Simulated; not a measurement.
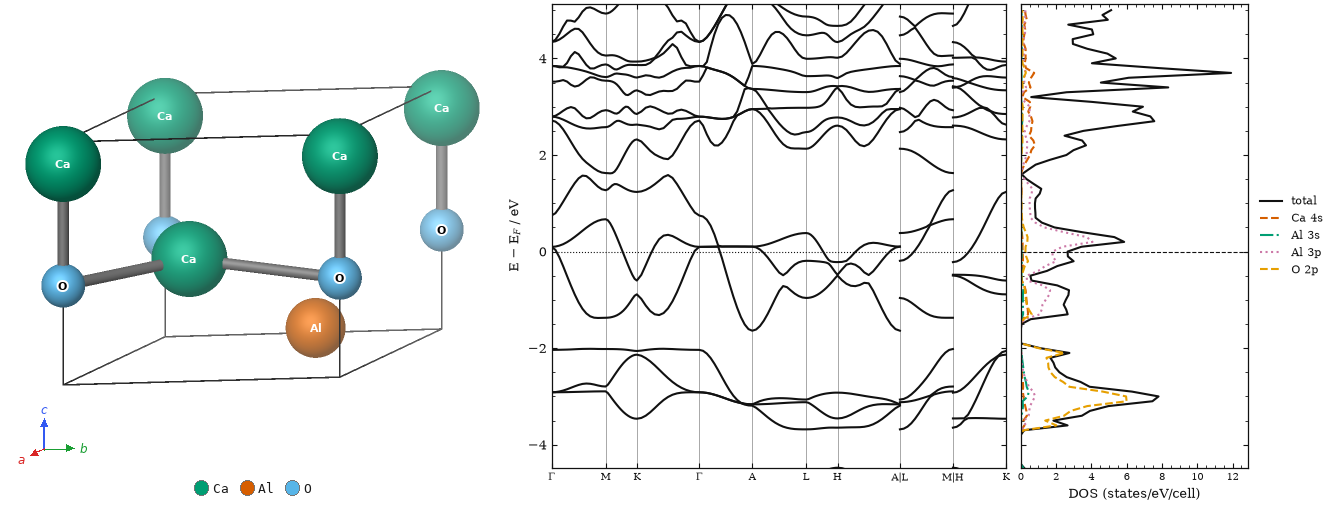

Band structure and density of states, beside the structure. Energies are counted from the Fermi level. The partial curves are projected on Löwdin-orthogonalised atomic shells; they sum to less than the total at higher energies, where shells without a projector contribute.

Calculation on Ca₂AlO, space group P3m1, 4 atoms in the cell.

Level of theory: DFT PBE, scalar-relativistic, plane waves, PAW, no spin polarisation, 12×12×10 k mesh, 420 eV cutoff, Gaussian smearing of 0.1 eV.

### Metal, semiconductor or insulator?

A metal: 3 bands cross the Fermi level along this path.

### What is the density of states at the Fermi level?

The density of states at the Fermi level isn't well fixed here: it changes fast, and within 0.3 eV it runs from 2.1 to 5.9 per eV and cell.

The structure is an invented one, so it need not be a known or stable phase. The electron count is odd and the run has no spin polarisation, so a magnetic state may lie lower.

The PBE single point behind this (4 atoms in its input) took 3.7 min on one thread of Intel Xeon at 2.5 GHz (Skylake/Cascade Lake), with a peak memory of 0.7 GiB. The host was shared, so the time is rough. The program was a development build.
